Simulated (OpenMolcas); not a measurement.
# C3H9N (propylamine): CASPT2(8,8)/ANO-XS-VDZ (DKH2, RICD fitting, ipea shift 0.25 Eh, pt2 variant SS)

Aim: a single-point energy of C3H9N (propylamine). 

Program for the calculation: OpenMolcas 26.06.

## 1. The molecule

C3H9N: 13 atoms, total charge 0, spin state singlet. As SMILES, `CCCN`. Geometry: relaxed at PBE0-D4/def2-TZVP. This is one conformer, not always the lowest.

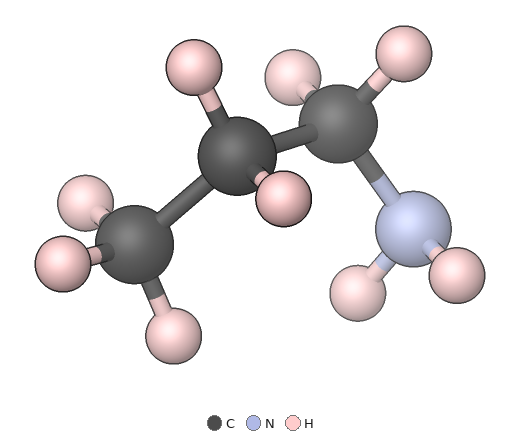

Viewed from a chosen angle; carbon dark grey, nitrogen light blue, hydrogen pink.

## 2. A single-point energy at CASPT2(8,8)/ANO-XS-VDZ (DKH2, RICD fitting, ipea shift 0.25 Eh, pt2 variant SS)

The input, step3.input:

```
* C3H9N CASPT2
>>> EXPORT MOLCAS_PRINT=2

&GATEWAY
 Coord
 13
 angstrom
 C       -1.377900       0.221800       0.509700
 C       -0.298300      -0.788700       0.163000
 C        1.099100      -0.182300       0.067600
 N        1.304000       0.822500      -0.961500
 H       -2.359000      -0.251500       0.588100
 H       -1.167200       0.709300       1.466500
 H       -1.456900       1.003200      -0.251000
 H       -0.539700      -1.277600      -0.788900
 H       -0.282600      -1.582700       0.918600
 H        1.361700       0.270300       1.030600
 H        1.826800      -0.983100      -0.098000
 H        1.066200       0.451400      -1.873800
 H        0.709100       1.626300      -0.805800
 Basis=ANO-XS-VDZ
 Group=NoSym
 RICD

&SEWARD
 Relativistic=R02E00

&RASSCF
 FileOrb=$CurrDir/step2.RasOrb
 Spin=1
 Nactel=8 0 0
 Inactive=13
 Ras2=8
 OrbListing=Nothing

&CASPT2
 Imaginary=0.2
```

On the command line:

```console
$ export MOLCAS_MEM=1860
$ pymolcas step3.input > step3.log
```

Log:

```text
--- Start Module: gateway ---
[...]
--- Stop Module: gateway /rc=_RC_ALL_IS_WELL_ ---
[...]
      Basis functions           54
[...]
--- Start Module: rasscf ---
[...]
      Number of active orbitals                  8
[...]
      Spin quantum number                      0.0
[...]
      Active orbitals                            8
[...]
      Number of CSFs                          1764
[...]
      Number of root(s) required                 1
[...]
      Convergence after  5 iterations
[...]
      printout of CI-coefficients larger than  0.05 for root  1
      energy=    -173.353559
      conf/sym  11111111     Coeff  Weight
             1  22220000  -0.97933 0.95909
      Natural orbitals and occupation numbers for root  1
      sym 1:   1.980816   1.983431   1.976709   1.975850   0.020574   0.022676   0.021527   0.018417
      ************************************************************************************************************************
      *                                                    Final results                                                     *
[...]
::    RASSCF root number  1 Total energy:   -173.35355882
[...]
      Total electronic charge=   34.000000
      Total            charge=   -0.000000
[...]
      Dipole Moment (debye):
      Origin of the operator (angstrom)=    0.1775    0.0422   -0.0744
                   X= -1.6925E+00               Y= -5.0594E-01               Z= -7.8186E-02           Total=  1.7682E+00
      Quadrupole Moment (debye*angstrom):
[...]
--- Stop Module: rasscf /rc=_RC_ALL_IS_WELL_ ---
[...]
--- Start Module: caspt2 ---
[...]
      E2 (Variational):          -0.3134299484
      Total energy:            -173.6669887729
[...]
      Reference weight:           0.89647
[...]
::    CASPT2 Root  1     Total energy:   -173.66698877
[...]
--- Stop Module: caspt2 /rc=_RC_ALL_IS_WELL_ ---
[...]
```

Run time: 3.6 s. Hardware: 1 thread of Intel Xeon Platinum 8488C (Sapphire Rapids), shared host; peak memory 0.08 GiB.

## 3. Results

Level: CASPT2(8,8)/ANO-XS-VDZ (DKH2, RICD fitting, ipea shift 0.25 Eh, pt2 variant SS), 4 core orbitals frozen.

| quantity | value |
| --- | --- |
| total energy | -173.66699 Eh |
| dipole moment (CASSCF density) | 1.77 D |

In words: Mulliken charges of the CASSCF density run from -0.69 on N4 to +0.27 on H13.
